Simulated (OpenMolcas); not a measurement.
# MoO3 (molybdenum trioxide): SPW92/ANO-RCC-VTZP (DKH2, RICD fitting)

What is the electrostatic solvation energy at fixed shape (PCM, toluene) of MoO3 (molybdenum trioxide) at SPW92/ANO-RCC-VTZP (DKH2, RICD fitting)? 

Program for the calculation: OpenMolcas 26.06.

2 further runs of the same task are left out: 1 for a known fault of the program, 1 set aside as unsound or not needed.

### Step 1. The molecule

The species is MoO3 (4 atoms), meant as a singlet with charge 0. As SMILES, `[O]=[Mo](=[O])=[O]`. Geometry: relaxed at PBE0-D4/def2-TZVP.

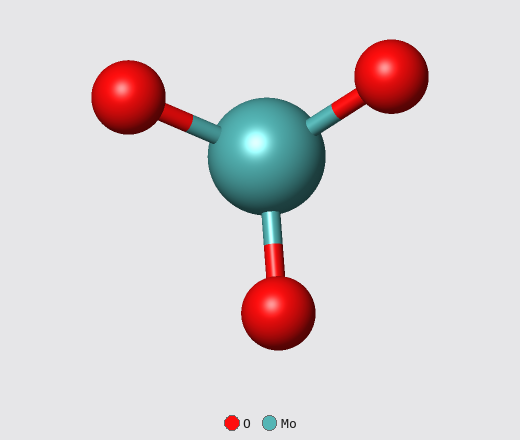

Viewed from a chosen angle; oxygen red, molybdenum teal.

### Step 2. The energy at SPW92/ANO-RCC-VTZP (DKH2, RICD fitting)

Input file run.input:

```
* MoO3 Kohn-Sham DFT

&GATEWAY
 BasisSet
 O.ANO-RCC-VTZP....
 O1 -0.968000 -0.149800 1.262500 angstrom
 O3 1.507000 -0.607600 0.088800 angstrom
 O4 -0.345200 1.033600 -1.171400 angstrom
 End of Basis
 BasisSet
 Mo.ANO-RCC-VTZP....
 Mo2 -0.138100 -0.336500 -0.200300 angstrom
 End of Basis
 RICD

&SEWARD
 Relativistic
 R02E00

&SCF
 KSDFT
 2
 1.0 LDA_X
 1.0 LDA_C_PW
 PrOrbitals
 1 1
```

The run is started by

```console
$ export MOLCAS_MEM=1860
$ pymolcas run.input > run.log
```

Output:

```text
--- Start Module: gateway ---
[...]
--- Stop Module: gateway /rc=_RC_ALL_IS_WELL_ ---
[...]
--- Start Module: seward ---
[...]
      Basis functions          158
--- Stop Module: seward /rc=_RC_ALL_IS_WELL_ ---
[...]
--- Start Module: scf ---
[...]
       Convergence after  15 Iterations
[...]
::    Total KS-DFT energy                           -4267.7062080435
[...]
      Total spin, S                                     0.0000000000
[...]
      Total electronic charge=   66.000000
      Total            charge=   -0.000000
[...]
      Dipole Moment (debye):
      Origin of the operator (angstrom)=   -0.0714   -0.1955   -0.1147
                   X= -1.7500E+00               Y= -3.6995E+00               Z= -2.2471E+00           Total=  4.6689E+00
      Quadrupole Moment (debye*angstrom):
[...]
--- Stop Module: scf /rc=_RC_ALL_IS_WELL_ ---
[...]
```

Run time: 33 s. Hardware: 1 thread of Arm Neoverse V2, shared host; peak memory 0.33 GiB.

### Step 3. A single-point energy at SPW92/ANO-RCC-VTZP (DKH2, RICD fitting, PCM toluene)

Input file run.inp:

```
&GATEWAY
BASISSET
O.ANO-RCC-VTZP....
O1 -0.968000 -0.149800 1.262500 angstrom
O3 1.507000 -0.607600 0.088800 angstrom
O4 -0.345200 1.033600 -1.171400 angstrom
End of Basis
BASISSET
Mo.ANO-RCC-VTZP....
Mo2 -0.138100 -0.336500 -0.200300 angstrom
End of Basis
RICD
RF-INPUT
PCM-Model
Solvent=toluene
End of RF-Input
&SEWARD
RELATIVISTIC=R02E00
&SCF
KSDFT=2
1.0 LDA_X
1.0 LDA_C_PW
PRORBITALS=1 1
```

The run is started by

```console
$ export MOLCAS_MEM=1860
$ pymolcas run.inp > run.log
```

Output:

```text
--- Start Module: gateway ---
[...]
--- Stop Module: gateway /rc=_RC_ALL_IS_WELL_ ---
[...]
--- Start Module: seward ---
[...]
      Basis functions          158
--- Stop Module: seward /rc=_RC_ALL_IS_WELL_ ---
[...]
--- Start Module: scf ---
[...]
       Convergence after  17 Iterations
[...]
::    Total KS-DFT energy                           -4267.7095849314
[...]
      Total spin, S                                     0.0000000000
[...]
      Total electronic charge=   66.000000
      Total            charge=   -0.000000
[...]
      Dipole Moment (debye):
      Origin of the operator (angstrom)=   -0.0714   -0.1955   -0.1147
                   X= -1.8177E+00               Y= -3.8428E+00               Z= -2.3336E+00           Total=  4.8494E+00
      Quadrupole Moment (debye*angstrom):
[...]
--- Stop Module: scf /rc=_RC_ALL_IS_WELL_ ---
[...]
```

Run time: 58 s. Hardware: 1 thread of Arm Neoverse V2, shared host; peak memory 0.34 GiB.

### Step 4. Results

Level: SPW92/ANO-RCC-VTZP (DKH2, RICD fitting).

```
                                        quantity           value
                         gas phase: total energy  -4267.70621 Eh
                        gas phase: dipole moment          4.67 D
                          gas phase: HOMO energy        -7.82 eV
                          gas phase: LUMO energy        -5.75 eV
                        gas phase: HOMO–LUMO gap         2.06 eV
                      PCM, toluene: total energy  -4267.70958 Eh
                     PCM, toluene: dipole moment          4.85 D
                       PCM, toluene: HOMO energy        -7.90 eV
                       PCM, toluene: LUMO energy        -5.72 eV
                     PCM, toluene: HOMO–LUMO gap         2.18 eV
energy change from gas to solvent at fixed shape       -0.092 eV
```

In words: The solvent model (PCM, toluene) lowers the energy by 0.09 eV (−2.1 kcal/mol) at the same shape. It holds the electrostatic part alone, without cavity or dispersion terms. Mulliken charges (gas phase) run from -0.55 on O1 to +1.65 on Mo2.
